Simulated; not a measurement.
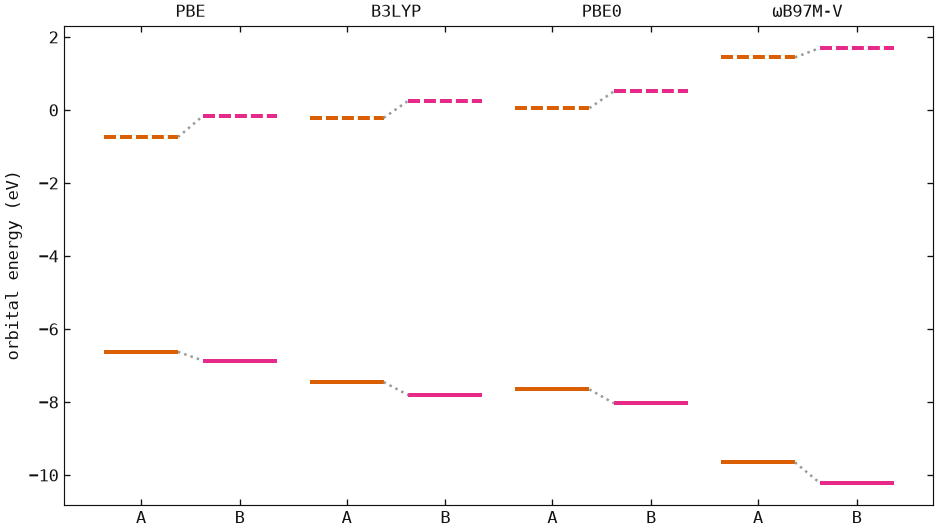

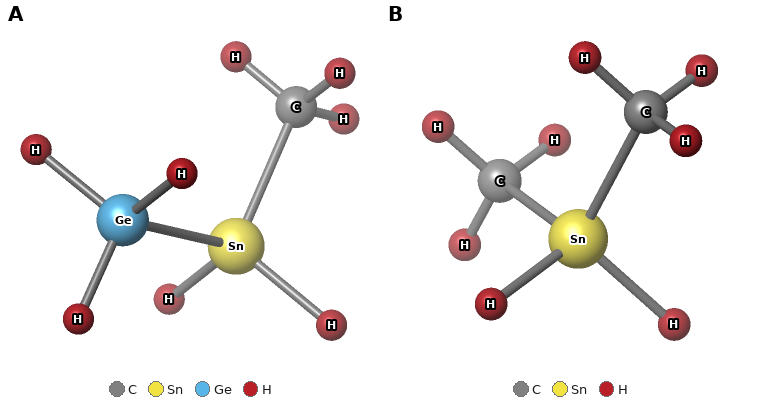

One change: A, CH₈GeSn (SMILES [CH3][SnH2][GeH3]), becomes B, C₂H₈Sn (SMILES [CH3][SnH2][CH3]). GeH₃ on Sn is replaced by CH₃. HOMO (solid) and LUMO (dashed) computed in def2-TZVPP at PBE0-D4/def2-TZVP geometries, both minima by their frequencies, gas phase. Empty levels above zero depend strongly on the basis.

What does the change do to HOMO and LUMO?

Answer. PBE: the HOMO falls by 0.24 eV, the LUMO rises by 0.57 eV, and the separation goes from 5.88 to 6.69 eV. B3LYP: the HOMO falls by 0.36 eV, the LUMO rises by 0.47 eV, and the separation goes from 7.24 to 8.07 eV. PBE0: the HOMO falls by 0.38 eV, the LUMO rises by 0.46 eV, and the separation goes from 7.70 to 8.55 eV. ωB97M-V: the HOMO falls by 0.56 eV, the LUMO rises by 0.26 eV, and the separation goes from 11.09 to 11.91 eV.

Do the functionals agree on the effect?

Answer. They agree on the direction for both levels; the HOMO shift lies between −0.56 and −0.24 eV and the LUMO shift between 0.26 and 0.57 eV, while the separations themselves differ by up to 5.2 eV between functionals.

Note: core potentials past krypton; spin-orbit coupling is left out, and with Sn it can shift these values.
